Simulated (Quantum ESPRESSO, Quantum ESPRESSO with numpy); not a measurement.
# Carriers in YSb (invented, zincblende type), part 5 of 5

How do electrons and holes move in YSb (invented, zincblende type)? Find the band edges, their curvature and the transport coefficients against doping.

Quantum ESPRESSO 7.5; DFT PBE, scalar-relativistic, plane waves, SSSP efficiency pseudopotentials.

So far, gap on the ground-state mesh (eV): step 2 (a first look on a coarse mesh) 1.60; step 3 (relaxation) 1.47. The relaxed cell has a = 6.950 Å (conventional setting).

## Step 7: Curvature at the band edges

Central differences along 13 directions give the curvature at each extremum. Two step lengths are used, which the caption names.

File bands.in:

```
&CONTROL
  verbosity = 'high'
  calculation = 'bands'
  prefix      = 'x'
  outdir      = './tmp'
  pseudo_dir  = './pseudo'
/
&SYSTEM
  nbnd = 21
  ibrav       = 0
  nat         = 2
  ntyp        = 2
  ecutwfc     = 45.0
  ecutrho     = 360.0
  occupations = 'fixed'
/
&ELECTRONS
  diago_full_acc = .true.
  diago_thr_init = 1.0d-9
  conv_thr         = 1.0d-12
  mixing_beta      = 0.7
  electron_maxstep = 100
/
ATOMIC_SPECIES
 Y      88.9058  Y.upf
 Sb    121.7600  Sb.upf
CELL_PARAMETERS angstrom
     0.000000000    3.474765714    3.474765714
     3.474765714    0.000000000    3.474765714
     3.474765714    3.474765714    0.000000000
ATOMIC_POSITIONS crystal
 Y      0.000000000   0.000000000   0.000000000
 Sb     0.250000000   0.250000000   0.250000000
K_POINTS crystal
 106
   0.000000000 -0.500000000 -0.500000000 1
   0.000000000 -0.477878954 -0.477878954 1
   0.022121046 -0.500000000 -0.477878954 1
   0.022121046 -0.477878954 -0.500000000 1
   0.015641941 -0.484358059 -0.468716117 1
  -0.015641941 -0.484358059 -0.500000000 1
   0.015641941 -0.468716117 -0.484358059 1
  -0.015641941 -0.500000000 -0.484358059 1
      [... 98 more points cut here ...]
```

Started as:

```console
$ OMP_NUM_THREADS=1 mpirun -n 4 pw.x -nk 4 -in bands.in > bands.out
```

Output:

```text
[banner, memory and clock lines left out]
Program PWSCF v.7.5

     Atomic positions and unit cell read from directory:
     ./tmp/x.save/

     Message from routine setup:
     using ibrav=0 with symmetry is DISCOURAGED, use correct ibrav instead

     G-vector sticks info

     bravais-lattice index     =            0
     lattice parameter (alat)  =       9.2862  a.u.
     unit-cell volume          =     566.2434 (a.u.)^3
     number of atoms/cell      =            2
     number of atomic types    =            2
     number of electrons       =        26.00
     number of Kohn-Sham states=           21
     kinetic-energy cutoff     =      45.0000  Ry
     charge density cutoff     =     360.0000  Ry
     Exchange-correlation=  SLA  PW   PBX  PBC
                           (   1   4   3   4   0   0   0)

     celldm(1)=   9.286229  celldm(2)=   0.000000  celldm(3)=   0.000000
     celldm(4)=   0.000000  celldm(5)=   0.000000  celldm(6)=   0.000000

     crystal axes: (cart. coord. in units of alat)
               a(1) = (   0.000000   0.707107   0.707107 )
               a(2) = (   0.707107   0.000000   0.707107 )
               a(3) = (   0.707107   0.707107   0.000000 )

     reciprocal axes: (cart. coord. in units 2 pi/alat)
               b(1) = ( -0.707107  0.707107  0.707107 )
               b(2) = (  0.707107 -0.707107  0.707107 )
               b(3) = (  0.707107  0.707107 -0.707107 )

     PseudoPot. # 1 for Y  read from file:
     ./pseudo/Y.upf
     Pseudo is Ultrasoft + core correction, Zval = 11.0
     Using radial grid of  885 points,  6 beta functions with:
                l(1) =   0
                l(2) =   0
                l(3) =   1
                l(4) =   1
                l(5) =   2
                l(6) =   2
     Q(r) pseudized with  6 coefficients,  rinner =    1.200   1.200   1.200
                                                       1.200   1.200

     PseudoPot. # 2 for Sb read from file:
     ./pseudo/Sb.upf
     Pseudo is Ultrasoft + core correction, Zval = 15.0
     Using radial grid of  891 points,  6 beta functions with:
                l(1) =   0
                l(2) =   0
                l(3) =   1
                l(4) =   1
                l(5) =   2
                l(6) =   2
     Q(r) pseudized with  8 coefficients,  rinner =    1.350   1.350   1.350
                                                       1.350   1.350

     atomic species   valence    mass     pseudopotential
     Y                11.00    88.90580     Y ( 1.00)
     Sb               15.00   121.76000     Sb( 1.00)

     24 Sym. Ops. (no inversion) found

   Cartesian axes

     site n.     atom                  positions (alat units)
         1        Y      tau(   1) = (   0.0000000   0.0000000   0.0000000  )
         2        Sb     tau(   2) = (   0.3535534   0.3535534   0.3535534  )

   Crystallographic axes

     site n.     atom                  positions (cryst. coord.)
         1        Y      tau(   1) = (  0.0000000  0.0000000  0.0000000  )
         2        Sb     tau(   2) = (  0.2500000  0.2500000  0.2500000  )

     number of k points=   106
                       cart. coord. in units 2pi/alat
        k(    1) = (  -0.7071068   0.0000000   0.0000000), wk =   0.0188679
        k(    2) = (  -0.6758229  -0.0000000   0.0000000), wk =   0.0188679
        k(    3) = (  -0.7071068   0.0312839   0.0000000), wk =   0.0188679
        k(    4) = (  -0.7071068   0.0000000   0.0312839), wk =   0.0188679
        k(    5) = (  -0.6849857   0.0221210  -0.0000000), wk =   0.0188679
        k(    6) = (  -0.6849857  -0.0221210   0.0000000), wk =   0.0188679
        [...]

                       cryst. coord.
        k(    1) = (   0.0000000  -0.5000000  -0.5000000), wk =   0.0188679
        k(    2) = (  -0.0000000  -0.4778790  -0.4778790), wk =   0.0188679
        k(    3) = (   0.0221210  -0.5000000  -0.4778790), wk =   0.0188679
        k(    4) = (   0.0221210  -0.4778790  -0.5000000), wk =   0.0188679
        k(    5) = (   0.0156419  -0.4843581  -0.4687161), wk =   0.0188679
        k(    6) = (  -0.0156419  -0.4843581  -0.5000000), wk =   0.0188679
        [...]

     Dense  grid:    65427 G-vectors     FFT dimensions: (  60,  60,  60)

     Smooth grid:    23049 G-vectors     FFT dimensions: (  40,  40,  40)

     Dynamical RAM for                 wfc:       0.92 MB

     Dynamical RAM for     wfc (w. buffer):       0.92 MB

     Dynamical RAM for           str. fact:       2.00 MB

     Dynamical RAM for           local pot:       0.00 MB

     Dynamical RAM for          nlocal pot:       1.59 MB

     Dynamical RAM for                qrad:       3.05 MB

     Dynamical RAM for          rho,v,vnew:       7.94 MB

     Dynamical RAM for           G-vectors:       3.92 MB

     Dynamical RAM for          h,s,v(r/c):       0.08 MB

     Dynamical RAM for          <psi|beta>:       0.01 MB

     Dynamical RAM for                 psi:       1.85 MB

     Dynamical RAM for                hpsi:       1.85 MB

     Dynamical RAM for                spsi:       1.85 MB

     Dynamical RAM for      wfcinit/wfcrot:       1.86 MB

     Dynamical RAM for           addusdens:      47.42 MB

     Check: negative core charge=   -0.000004

     The potential is recalculated from file :
     ./tmp/x.save/charge-density

     negative rho (up, down):  4.255E-02 0.000E+00
     Starting wfcs are   22 randomized atomic wfcs

     Band Structure Calculation
     Davidson diagonalization with overlap

     Computing kpt #:     1  of    27 on this pool

     Computing kpt #:     2  of    27 on this pool

     Computing kpt #:     3  of    27 on this pool

     Computing kpt #:     4  of    27 on this pool

     Computing kpt #:     5  of    27 on this pool

     Computing kpt #:     6  of    27 on this pool

     Computing kpt #:     7  of    27 on this pool

     Computing kpt #:     8  of    27 on this pool

     Computing kpt #:     9  of    27 on this pool

     Computing kpt #:    10  of    27 on this pool

     Computing kpt #:    11  of    27 on this pool

     Computing kpt #:    12  of    27 on this pool

     Computing kpt #:    13  of    27 on this pool

     Computing kpt #:    14  of    27 on this pool

     Computing kpt #:    15  of    27 on this pool

     Computing kpt #:    16  of    27 on this pool

[...]
Computing kpt #:    20  of    27 on this pool

     Computing kpt #:    21  of    27 on this pool

     Computing kpt #:    22  of    27 on this pool

     Computing kpt #:    23  of    27 on this pool

     Computing kpt #:    24  of    27 on this pool

     Computing kpt #:    25  of    27 on this pool

     Computing kpt #:    26  of    27 on this pool

     Computing kpt #:    27  of    27 on this pool

     ethr =  1.00E-09,  avg # of iterations = 33.2

     End of band structure calculation

          k =-0.7071 0.0000 0.0000 (  2874 PWs)   bands (ev):

   -37.1494 -21.4821 -21.4821 -21.4773 -21.4632 -21.4616 -17.1440 -17.1184
   -17.1184  -1.9389   3.4276   5.2493   5.2493   6.7178   7.8995   8.6000
     8.7622   8.7622  12.1082  12.7948  14.8462

          k =-0.6758-0.0000 0.0000 (  2890 PWs)   bands (ev):

   -37.1494 -21.4821 -21.4821 -21.4773 -21.4632 -21.4616 -17.1438 -17.1183
   -17.1183  -1.9427   3.4307   5.2455   5.2455   6.7205   7.9179   8.5966
     8.7732   8.7732  12.0825  12.7923  14.8346

          k =-0.7071 0.0313 0.0000 (  2884 PWs)   bands (ev):

   -37.1494 -21.4821 -21.4821 -21.4773 -21.4632 -21.4616 -17.1439 -17.1184
   -17.1184  -1.9389   3.4336   5.2347   5.2477   6.7194   7.9001   8.5794
     8.7659   8.7983  12.1119  12.7956  14.8225

          k =-0.7071 0.0000 0.0313 (  2884 PWs)   bands (ev):

   -37.1494 -21.4821 -21.4821 -21.4773 -21.4632 -21.4616 -17.1439 -17.1184
   -17.1184  -1.9389   3.4336   5.2347   5.2477   6.7194   7.9001   8.5794
     8.7659   8.7983  12.1119  12.7956  14.8225

     [... levels at further points cut ...]
          k =-0.6710-0.0361-0.0361 (  2899 PWs)   bands (ev):

   -37.1494 -21.4822 -21.4821 -21.4773 -21.4632 -21.4617 -17.1436 -17.1186
   -17.1181  -1.9439   3.4478   5.2056   5.2408   6.7275   7.9234   8.5494
     8.8217   8.8290  12.0841  12.7929  14.7630

     XML data file, pseudopotentials, collected wavefunctions
```

Elapsed: 6.5 s, on 4 MPI ranks of AMD EPYC 9R45 (Zen 5), shared host; peak memory 0.12 GiB.

Numbers from this step:

| Property | Result |
| --- | --- |
| gap | 1.468 eV |
| least direct gap at the extrema | 1.468 eV |

Principal masses from central differences at 0.008 and 0.03 1/Å; none where several bands meet, where no mass tensor could be fitted or where the gap at the point is too small for a parabola; 0.04 and 0.08 1/Å away from Γ, extrapolated to zero step, since the plane-wave count jumps with k. Band extrema:

| band | point | k1 | k2 | k3 | valleys in the zone | degeneracy | E - E_VBM (eV) | direct gap there (eV) | m1 (m_e) | m2 (m_e) | m3 (m_e) | DOS mass of one valley (m_e) | conductivity mass (m_e) | non-parabolicity (1/eV) |
| --- | --- | --- | --- | --- | --- | --- | --- | --- | --- | --- | --- | --- | --- | --- |
| conduction | X | 0 | -0.5 | -0.5 | 3 | 1 | 1.468 | 1.468 | 2.24 | 3.67 | 3.67 | 3.12 | 3.03 | - |
| valence | X | 0 | -0.5 | -0.5 | 3 | 2 | 0 | 1.468 | - | - | - | - | - | - |

Cartesian directions of the cell. Directional masses, by row:

| band | point | branch from the edge | offset from the edge (eV) | m along 100 (m_e) | m along 010 (m_e) | m along 001 (m_e) | m along 110 (m_e) | m along 101 (m_e) | m along 011 (m_e) | m along 111 (m_e) |
| --- | --- | --- | --- | --- | --- | --- | --- | --- | --- | --- |
| conduction | X | 1 | 0 | 2.25 | 3.68 | 3.68 | 2.78 | 2.78 | 3.68 | 3.02 |
| valence | X | 1 | 0 | 1.61 | 3.84 | 3.84 | 2.27 | 2.27 | 4.54 | 2.83 |
| valence | X | 2 | 0 | 1.61 | 0.416 | 0.416 | 0.662 | 0.662 | 0.409 | 0.545 |

The band alignment (eV, zero at the valence-band maximum):

|  | energy (eV) |
| --- | --- |
| conduction X | 1.47 |
| valence X | 0.00 |
| valence X | 0.00 |

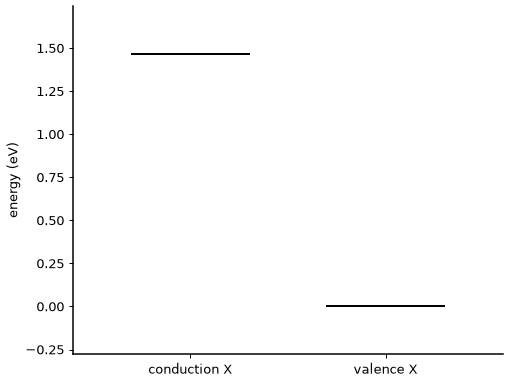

Band alignment.

The refined gap is 1.468 eV, within a few meV of the value on the ground-state mesh. Spin–orbit coupling is left out, and with these heavy atoms it can move the edges and change the masses.

## Step 8: Transport from the interpolated bands

Boltzmann transport with one relaxation time: doping only moves the chemical potential, and τ drops out of the Seebeck and Hall coefficients.

This step: DFT PBE, scalar-relativistic, plane waves, SSSP efficiency pseudopotentials (Quantum ESPRESSO with numpy post-processing).

This step gave:

```yaml
hole_density_of_states_mass_at_300_k: 8.49 m_e, all valleys
electron_density_of_states_mass_at_300_k: 5.04 m_e, all valleys; rough where light
gap_used: 1.468 eV
```

Rigid bands, constant relaxation time; rows that the mesh does not resolve are left out; x, y and z agree. Transport, by row, the first 40 of 48 rows:

| T (K) | doping (cm^-3, + holes) | mu - E_VBM (eV) | S x (uV/K) | sigma/tau x (1/(Ω m s)) | kappa_e/tau x (W/(m K s)) | S² sigma/tau x (W/(m K² s)) | R_H, B along z (cm³/C) | Lorenz number (1e-8 V²/K²) | conductivity mass (m_e) | minority/majority carriers | mean S with tau ~ 1/DOS (uV/K) |
| --- | --- | --- | --- | --- | --- | --- | --- | --- | --- | --- | --- |
| 300 | -1.00e21 | 1.536 | -128.7 | 1.95e19 | 1.11e14 | 3.22e11 | -0.00416 | 1.91 | 1.45 | 9.90e-27 | -118.7 |
| 300 | -3.00e20 | 1.48 | -224.1 | 5.35e18 | 3.02e13 | 2.69e11 | -0.0148 | 1.88 | 1.58 | 2.80e-25 | -198.4 |
| 300 | -1.00e20 | 1.445 | -315.9 | 1.72e18 | 9.66e12 | 1.72e11 | -0.0455 | 1.87 | 1.64 | 3.30e-24 | -285.6 |
| 300 | -3.00e19 | 1.411 | -418.7 | 5.10e17 | 2.85e12 | 8.94e10 | -0.153 | 1.86 | 1.66 | 4.00e-23 | -386.7 |
| 300 | -1.00e19 | 1.382 | -513 | 1.69e17 | 9.45e11 | 4.46e10 | -0.461 | 1.86 | 1.66 | 3.70e-22 | -480.6 |
| 300 | -3.00e18 | 1.351 | -616.7 | 5.07e16 | 2.83e11 | 1.93e10 | -1.54 | 1.86 | 1.67 | 4.20e-21 | -584.1 |
| 300 | -1.00e18 | 1.323 | -711.3 | 1.69e16 | 9.43e10 | 8.55e9 | -4.61 | 1.86 | 1.67 | 3.80e-20 | -678.7 |
| 300 | -1.00e17 | 1.263 | -909.7 | 1.69e15 | 9.43e9 | 1.40e9 | -46.1 | 1.86 | 1.67 | 3.80e-18 | -877.1 |
| 300 | 1.00e17 | 0.2258 | 961.6 | 9.60e14 | 4.77e9 | 8.88e8 | 117 | 1.66 | 2.93 | 3.80e-18 | 895.7 |
| 300 | 1.00e18 | 0.1662 | 763.2 | 9.60e15 | 4.77e10 | 5.59e9 | 11.7 | 1.66 | 2.94 | 3.80e-20 | 697.3 |
| 300 | 3.00e18 | 0.1378 | 668.5 | 2.88e16 | 1.43e11 | 1.29e10 | 3.9 | 1.66 | 2.94 | 4.20e-21 | 602.7 |
| 300 | 1.00e19 | 0.1066 | 564.9 | 9.59e16 | 4.77e11 | 3.06e10 | 1.17 | 1.66 | 2.94 | 3.80e-22 | 499.1 |
| 300 | 3.00e19 | 0.0779 | 470.6 | 2.87e17 | 1.43e12 | 6.36e10 | 0.39 | 1.66 | 2.94 | 4.10e-23 | 405 |
| 300 | 1.00e20 | 0.046 | 368.2 | 9.50e17 | 4.75e12 | 1.29e11 | 0.118 | 1.67 | 2.97 | 3.60e-24 | 303.1 |
| 300 | 3.00e20 | 0.0152 | 277 | 2.79e18 | 1.41e13 | 2.14e11 | 0.0395 | 1.68 | 3.03 | 3.70e-25 | 213.6 |
| 300 | 1.00e21 | -0.0235 | 183.9 | 8.71e18 | 4.50e13 | 2.95e11 | 0.0122 | 1.72 | 3.24 | 2.50e-26 | 127.5 |
| 600 | -1.00e21 | 1.514 | -180.7 | 2.01e19 | 1.92e14 | 6.56e11 | -0.00385 | 1.59 | 1.4 | 3.90e-13 | -179.7 |
| 600 | -3.00e20 | 1.431 | -284.8 | 5.84e18 | 5.38e13 | 4.74e11 | -0.0133 | 1.54 | 1.45 | 6.50e-12 | -277.5 |
| 600 | -1.00e20 | 1.369 | -379.5 | 1.93e18 | 1.76e13 | 2.77e11 | -0.0405 | 1.52 | 1.46 | 6.50e-11 | -370 |
| 600 | -3.00e19 | 1.305 | -483.3 | 5.76e17 | 5.24e12 | 1.34e11 | -0.136 | 1.52 | 1.47 | 7.50e-10 | -473 |
| 600 | -1.00e19 | 1.247 | -578 | 1.92e17 | 1.74e12 | 6.40e10 | -0.407 | 1.52 | 1.47 | 6.80e-9 | -567.4 |
| 600 | -3.00e18 | 1.185 | -681.7 | 5.74e16 | 5.23e11 | 2.67e10 | -1.36 | 1.52 | 1.47 | 7.60e-8 | -671.1 |
| 600 | -1.00e18 | 1.128 | -776.4 | 1.92e16 | 1.74e11 | 1.15e10 | -4.08 | 1.52 | 1.47 | 6.80e-7 | -765.7 |
| 600 | -1.00e17 | 1.009 | -974.8 | 1.92e15 | 1.77e10 | 1.82e9 | -40.7 | 1.54 | 1.47 | 6.80e-5 | -964.1 |
| 600 | 1.00e17 | 0.5131 | 1045 | 7.33e14 | 6.60e9 | 8.00e8 | 140 | 1.5 | 3.85 | 6.80e-5 | 1003 |
| 600 | 1.00e18 | 0.394 | 846.7 | 7.32e15 | 5.97e10 | 5.25e9 | 14.1 | 1.36 | 3.85 | 6.80e-7 | 806.1 |
| 600 | 3.00e18 | 0.3372 | 752 | 2.20e16 | 1.79e11 | 1.24e10 | 4.69 | 1.36 | 3.85 | 7.60e-8 | 711.5 |
| 600 | 1.00e19 | 0.2749 | 648.3 | 7.32e16 | 5.96e11 | 3.08e10 | 1.41 | 1.36 | 3.85 | 6.80e-9 | 607.8 |
| 600 | 3.00e19 | 0.2179 | 553.7 | 2.20e17 | 1.79e12 | 6.73e10 | 0.469 | 1.36 | 3.85 | 7.60e-10 | 513.4 |
| 600 | 1.00e20 | 0.1551 | 450.2 | 7.29e17 | 5.95e12 | 1.48e11 | 0.141 | 1.36 | 3.86 | 6.70e-11 | 410.4 |
| 600 | 3.00e20 | 0.0968 | 356.3 | 2.17e18 | 1.78e13 | 2.75e11 | 0.0473 | 1.37 | 3.9 | 7.30e-12 | 317.8 |
| 600 | 1.00e21 | 0.0292 | 254.9 | 7.01e18 | 5.88e13 | 4.56e11 | 0.0145 | 1.4 | 4.02 | 5.90e-13 | 221.2 |
| 900 | -1.00e21 | 1.481 | -208.8 | 2.02e19 | 2.59e14 | 8.79e11 | -0.00357 | 1.43 | 1.4 | 1.90e-8 | -211.3 |
| 900 | -3.00e20 | 1.368 | -313.9 | 5.98e18 | 7.40e13 | 5.89e11 | -0.0123 | 1.38 | 1.41 | 2.70e-7 | -313.9 |
| 900 | -1.00e20 | 1.278 | -409 | 1.98e18 | 2.43e13 | 3.32e11 | -0.0372 | 1.36 | 1.42 | 2.60e-6 | -408.1 |
| 900 | -3.00e19 | 1.183 | -512.9 | 5.94e17 | 7.28e12 | 1.56e11 | -0.124 | 1.36 | 1.42 | 3.00e-5 | -511.7 |
| 900 | -1.00e19 | 1.097 | -607.5 | 1.98e17 | 2.48e12 | 7.31e10 | -0.373 | 1.39 | 1.42 | 2.70e-4 | -606.2 |
| 900 | -3.00e18 | 1.004 | -709.2 | 5.96e16 | 9.32e11 | 3.00e10 | -1.24 | 1.74 | 1.42 | 0.003 | -709.2 |
| 900 | -1.00e18 | 0.9202 | -787.6 | 2.05e16 | 8.46e11 | 1.27e10 | -3.54 | 4.59 | 1.41 | 0.026 | -797.6 |
| 900 | -1.00e17 | 0.8016 | -638.4 | 5.17e15 | 2.42e12 | 2.11e9 | -9.31 | 52.1 | - | 0.55 | -836.7 |

Mean of the diagonal. The Seebeck coefficient by p-type doping:

| p-type doping (cm^-3) | 300 K (μV/K) | 600 K (μV/K) | 900 K (μV/K) |
| --- | --- | --- | --- |
| 1.0e17 | 962 | 1045 | -256 |
| 1.0e18 | 763 | 847 | 734 |
| 3.0e18 | 668 | 752 | 774 |
| 1.0e19 | 565 | 648 | 688 |
| 3.0e19 | 471 | 554 | 594 |
| 1.0e20 | 368 | 450 | 491 |
| 3.0e20 | 277 | 356 | 397 |
| 1.0e21 | 184 | 255 | 294 |

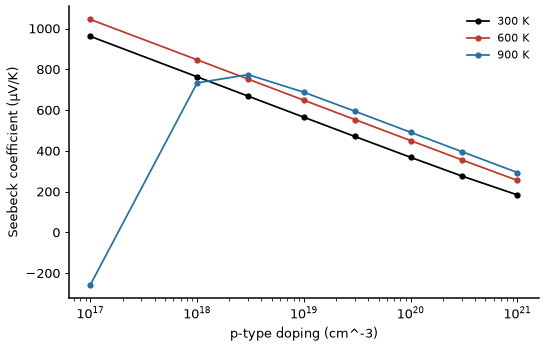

Seebeck coefficient, plotted against p-type doping.

The density of states has structure finer than the step of the table below, so its rows give means over 0.2 eV, whole bins alone (the curve runs from -1.5 to 2.96 eV). Peaks (eV: height): -0.42: 7.80, -0.28: 7.17, 2.68: 8.36.

The density of states by energy, zero at the valence-band maximum; means over each step:

| energy (eV) | density of states (states/eV/cell) |
| --- | --- |
| -1.4 | 4.69 |
| -1.2 | 1.48 |
| -1.0 | 0.999 |
| -0.8 | 1.81 |
| -0.6 | 2.65 |
| -0.4 | 6.31 |
| -0.2 | 6.84 |
| 0.0 | 1.94 |
| 0.2 | 0 |
| 0.4 | 0 |
| 0.6 | 0 |
| 0.8 | 0 |
| 1.0 | 0 |
| 1.2 | 0 |
| 1.4 | 0.129 |
| 1.6 | 1.65 |
| 1.8 | 1.54 |
| 2.0 | 1.49 |
| 2.2 | 1.58 |
| 2.4 | 2.04 |
| 2.6 | 3.33 |
| 2.8 | 5.50 |

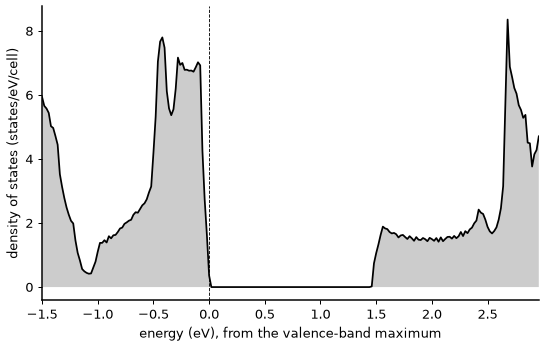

Density of states against energy.

Settings: bands on 16×16×16 points, 940 star functions (5 a point), sums on 99×99×99; no shift of the gap.

The thermal density-of-states mass of electrons, 5.0 mₑ, differs from 6.5 mₑ from the curvature and the valley count: the parabola holds only over less than kT, as along a flat, narrow band, or the sum near the edge is coarse.

## Step 9: What came out

```yaml
gap: 1.468 eV, direct
valence_band_maximum: X
conduction_band_minimum: X
electron_masses_m: 2.24, 3.67, 3.67
electron_valleys: 3
hole_valleys: 3
hole_masses_along_100_from_the_top_branch_down_m: 1.61, 1.61
hole_masses_along_111_from_the_top_branch_down_m: 2.83, 0.545
seebeck_coefficient_at_300_k_n_type_1e19_cm_minus3_x_y_z: -513, -513, -513 µV/K
seebeck_coefficient_at_300_k_p_type_1e19_cm_minus3_x_y_z: 565, 565, 565 µV/K
```

In words: YSb (invented, zincblende type) has a direct gap of 1.47 eV at this level, from X to X, with conductivity masses of 3.0 mₑ (from the curvature) for electrons and 2.9 mₑ (thermal average) for holes. The thermal electron mass at 300 K is 1.7 mₑ, far from the curvature value, so the band is not a simple parabola over kT or further valleys take part. The conduction valley is anisotropic: its heaviest mass is 1.6 times its lightest. The valence top is 2-fold degenerate, so holes have several branches whose masses depend on direction. At 1e20 cm⁻³ and 300 K the power factor over τ is larger for electrons, by a factor of 1.3; equal relaxation times are assumed, which favours heavy bands. At low doping and high temperature, carriers excited across this gap cut the Seebeck coefficient and raise the Lorenz number. Between 1e17 and 1e18 cm⁻³ the Seebeck coefficient of holes falls by 198 µV/K, the (k/e) ln 10 = 198 µV/K a decade of a non-degenerate gas. Semilocal functionals usually give gaps that are too small, and light masses that are too light along with them. Spin–orbit coupling is left out, which can shift and split bands of the heavier elements. The structure was built on a prototype and is not known to exist; its stability against other structures was not tested.

[Launcher and loader lines and one remark on files are left out of these logs.]

[Logs are printed without paths, hosts, clocks, repeated set-up lines and the standing remarks that a program may print on its own settings, such as how far it seeks lower states.]

[Hosts, paths, dates, database ids (printed as entryN), source tags and the programs' standing remarks are cut or masked in the printed files.]
